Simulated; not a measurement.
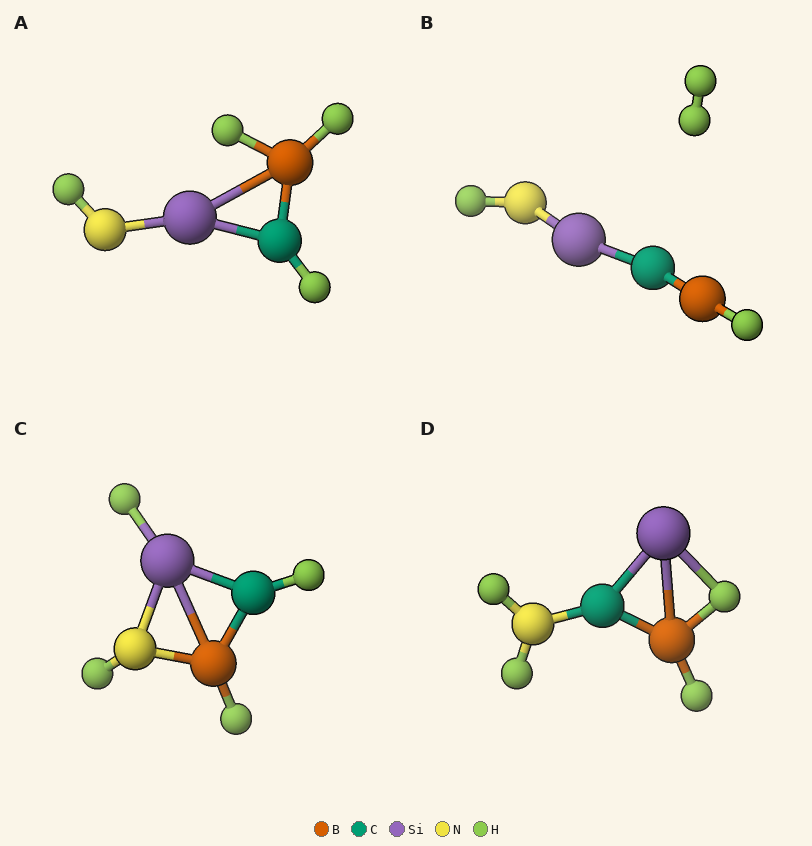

4 stationary structures of one formula. Geometries: PBE-D4/def2-SVP. Electronic energies: PBE-D4/def2-SVP, without zero-point energy. No frequency run is at hand to confirm each as a minimum. Each is one conformer, not always the lowest.

Question: Which structure is the most stable?

Answer: C is lowest (C1); D lies 32.4 kJ/mol above it (Cs), A lies 113.6 kJ/mol above it (Cs), B lies 327.0 kJ/mol above it (C1).

Time and hardware: 4 timed runs behind this (inputs of 8 atoms) took 22 to 49 s of wall time each, on 2 threads of Intel Xeon 6975P-C. The hosts were shared with other jobs. The program was a development build.
